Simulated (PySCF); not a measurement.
C$_{4}$H$_{7}$N$_{2}$Si$_{2}$ (doublet)

```xyz
15

N    -2.1668    1.4137    1.7201
C    -1.6889    0.4511    1.3288
C    -1.0908   -0.7437    0.7961
C    -0.9461   -0.6581   -0.7274
Si    0.0867    0.8354   -1.3298
Si    2.2069    0.5684   -0.5180
C     2.4555   -0.4044    1.0230
N     2.5609   -1.0990    1.9395
H    -0.1148   -0.8824    1.2717
H    -1.7245   -1.5929    1.0742
H    -1.9414   -0.5993   -1.1725
H    -0.5022   -1.5907   -1.0796
H    -0.6239    2.0670   -0.9632
H     0.1382    0.7628   -2.8009
H     3.3468    1.4802   -0.5841
```

Geometry: GFN2-xTB.

These are results of UKS B3LYP, pcH-1 on C H N Si, non-relativistic, mean-field spin-orbit, GIAO in PySCF, not measurements.

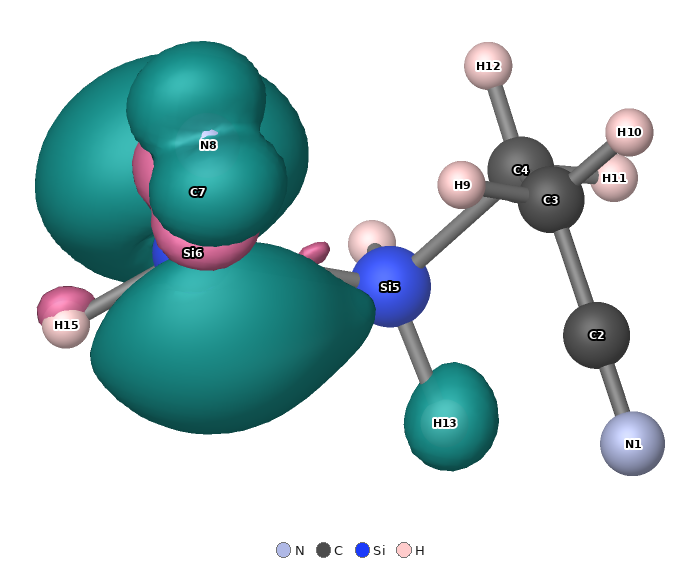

Figure 1. Isosurfaces of the spin density at +0.015 (teal) and −0.015 e/Å³ (pink), seen from one side.

> Describe the spin distribution.

The unpaired spin (1 electron) lies mostly on Si6 (about 0.7), N8 (about 0.1) and Si5 (about 0.1), in electrons by Hirshfeld's partition.

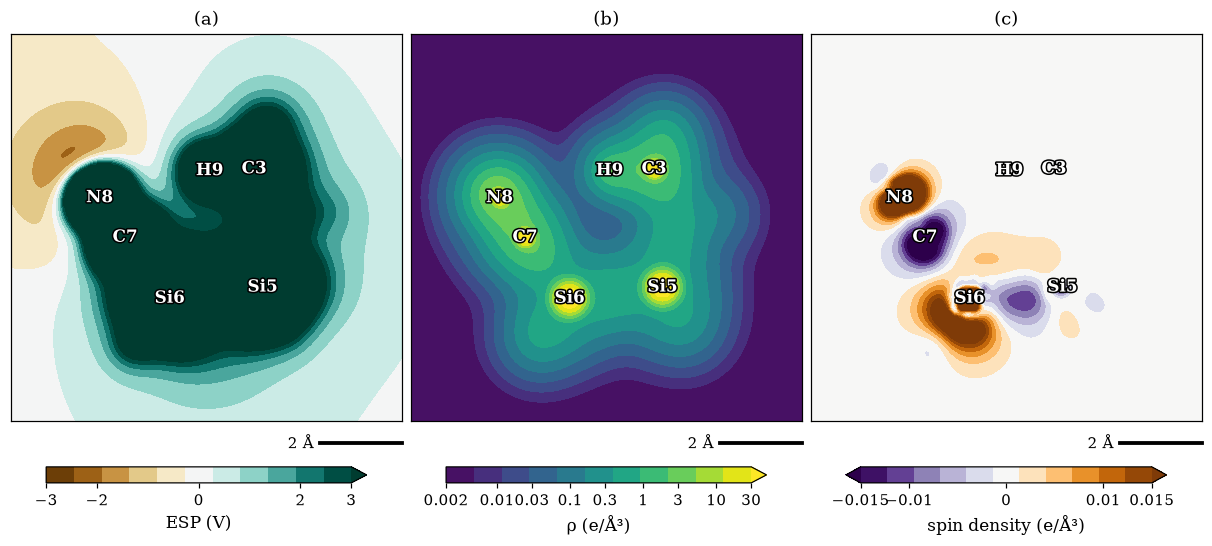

Figure 2. (a) molecular electrostatic potential; (b) total electron density; (c) spin density on the plane of atoms Si5, Si6 and C7.

> What do the fields say about this system?

The plane passes through C, Si, N and H nuclei.
C–N (1.15 Å): ρ at the midpoint is about 3.6 e/Å³.
C–Si (1.84 Å): ρ is about 0.91 e/Å³ halfway.
Si–Si (2.29 Å): the density is about 0.66 e/Å³ at the midpoint.
C–H (1.09 Å): ρ is about 2 e/Å³ halfway.

In this plane, outside the dense part of the molecule, the potential is most negative (−1.9 V) near N8.

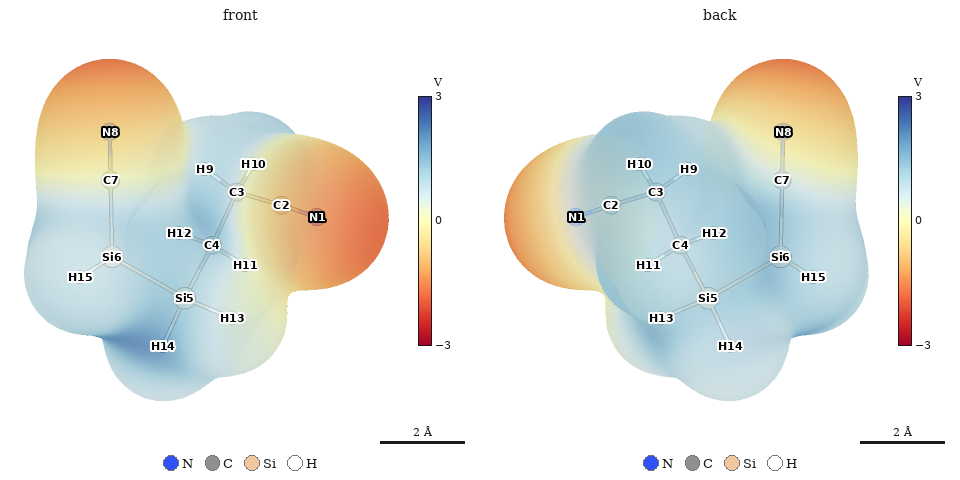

Figure 3. The molecular electrostatic potential painted on the density surface at 0.002 e/bohr³, seen from the front and from behind; the colour scale runs from red (negative) to blue (positive).

> Describe the electrostatic potential map.

The most negative region (about −1.8 V) lies over N1, the most positive (about +2.1 V) over Si5 and Si6. N1 is a likely acceptor of a hydrogen bond.

Run time: the PySCF run behind this (15 atoms in its input) needed 1.9 min of wall time on one thread of Arm Neoverse V1, with a peak memory of 0.98 GiB. The host was shared with other jobs.
